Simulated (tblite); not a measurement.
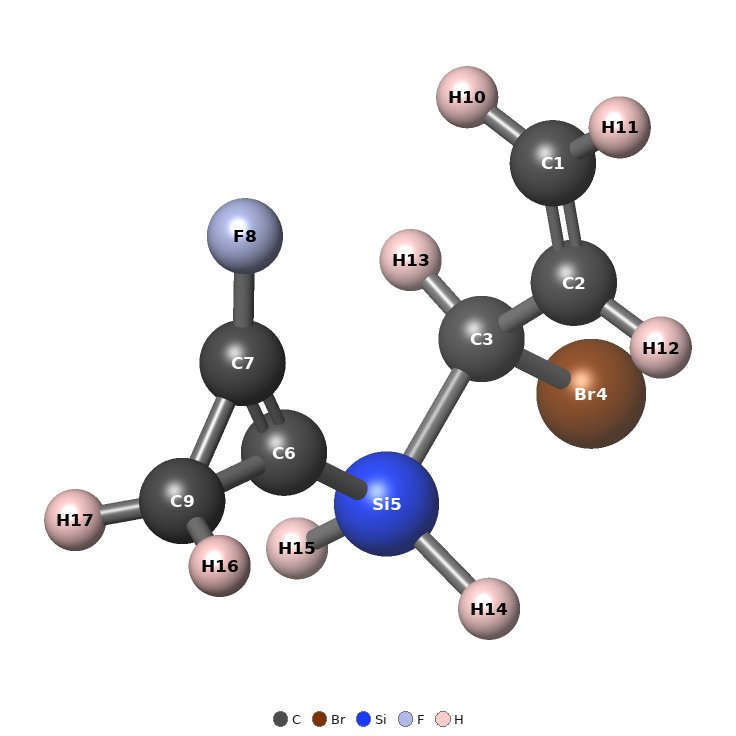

The atoms are numbered. The geometry was computed by an optimisation with GFN2-xTB. A GFN2-xTB frequency run at this geometry shows a minimum.

Give the bond lengths. Leave out bonds to hydrogen.

```csv
bond,length (Å),order
C1–C2,1.322,double
C2–C3,1.478,single
C3–Br4,1.984,single
C3–Si5,1.920,single
Si5–C6,1.855,single
C6–C7,1.302,double
C6–C9,1.543,single
C7–F8,1.315,single
C7–C9,1.472,single
```

Time and hardware: the GFN2-xTB harmonic vibrations run behind this (17 atoms in its input) took 1.4 s of wall time on one thread of Arm Neoverse N1, with a peak memory of 0.18 GiB. The host was shared with other jobs.
